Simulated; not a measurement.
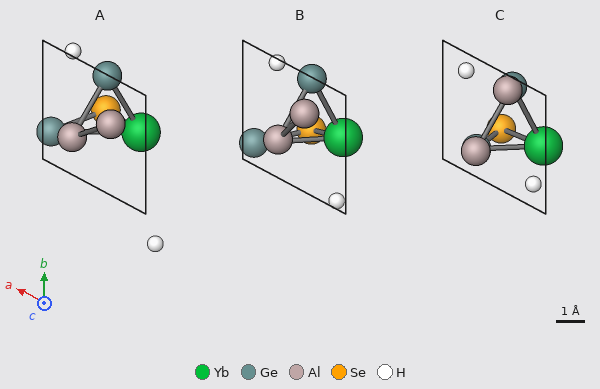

3 geometries from one relaxation of an interface cell of composition YbAl2Ge2H2Se, in shuffled order. A ball-and-stick model of the reduced cell, seen along the c axis. Lengths and directions refer to the drawn axes.

The start is a stack structure.

All numbers below come from DFT, PAW plane waves, r2SCAN. Settings: plane-wave cutoff 500 eV; k-point mesh 5 × 5 × 2; occupations fermi dirac; smearing width 0.0325 eV; collinear spin; atoms relaxed in a fixed cell; force threshold 0.03 eV/Å; at most 40 steps.

Order the frames from highest to lowest energy.

Answer. C, B, A. They are steps 0, 11, 25, at +3.282 eV per cell of the calculation, +0.200 eV per cell of the calculation relative to the last. Over 25 geometry steps the energy falls by 3.282 eV per cell of the calculation. The largest force component goes from 2.1 to 0.0063 eV/Å. The atom that moves furthest is an H atom (2.67 Å along [−2 −3 −1]). By element the largest moves are H 2.67 Å, Al 1.27 Å, Ge 1.21 Å, Se 0.75 Å, Yb 0.50 Å. The cell stays as it was. Some distances before and after: Ge–Se 3.844 → 2.643 Å, H–Yb 3.323 → 2.289 Å, Ge–Yb 2.922 → 3.871 Å, Al–Ge 2.471 → 3.364 Å. New bonds form: Ge–H (2.04 → 1.66 Å), H–Yb (3.32 → 2.29 Å). Bonds break: Al–Ge (2.47 → 3.36 Å). Among the angles between lasting bonds that change: Ge–Se–Al 160.2° → 121.8°, Ge–Yb–Ge 85.5° → 104.1°, Ge–Yb–Ge 90.0° → 106.9°. The program noted that the starting moments weren't kept. The run took 27 min on 2 threads of Intel(R) Xeon(R) 6975P-C (Granite Rapids), on a shared host, peak memory 1.2 GiB.

Limits of the set-up: 4f states are treated without a Hubbard U.
